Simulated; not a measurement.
```xyz
5
charge -1, multiplicity 1
F    -0.7555   -1.1015    1.4471
C    -1.8512    0.1828   -1.3000
Si    1.4966    0.7402   -0.4431
Cl   -0.5954    0.0386   -0.3838
H     1.6260   -0.0004    0.8729
```

What structure does this define?

It has 5 atoms: 1 carbon, 1 hydrogen, 1 chlorine, 1 fluorine and 1 silicon (CHClFSi(-)). Judged by distances it falls into 2 fragments: F, CHClSi. The point group is Cs. All atoms lie on one plane. Coordination: 1 Si bent; 1 Cl bent.

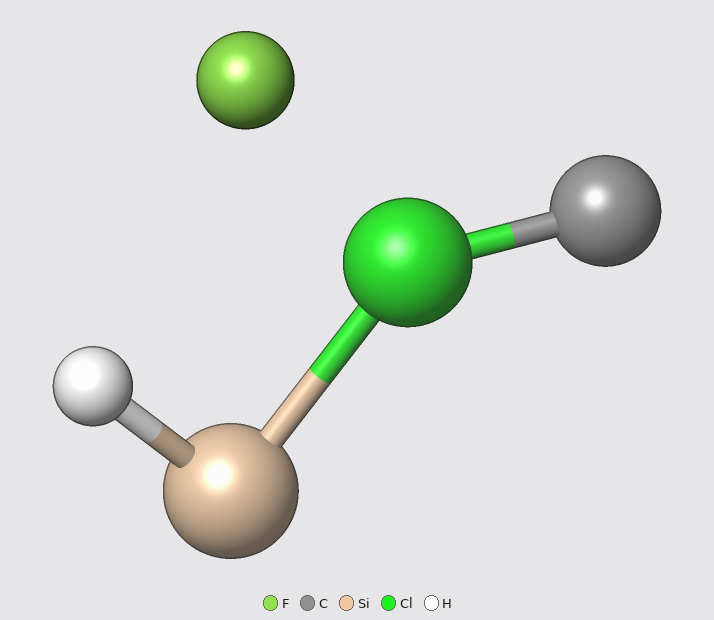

Source: calculation with the program.

The r2SCAN-D4/def2-TZVPPD run behind this (5 atoms in its input) took 6.5 s of wall time on 2 threads of Arm Neoverse V2. The host was shared, and the program was a development build.
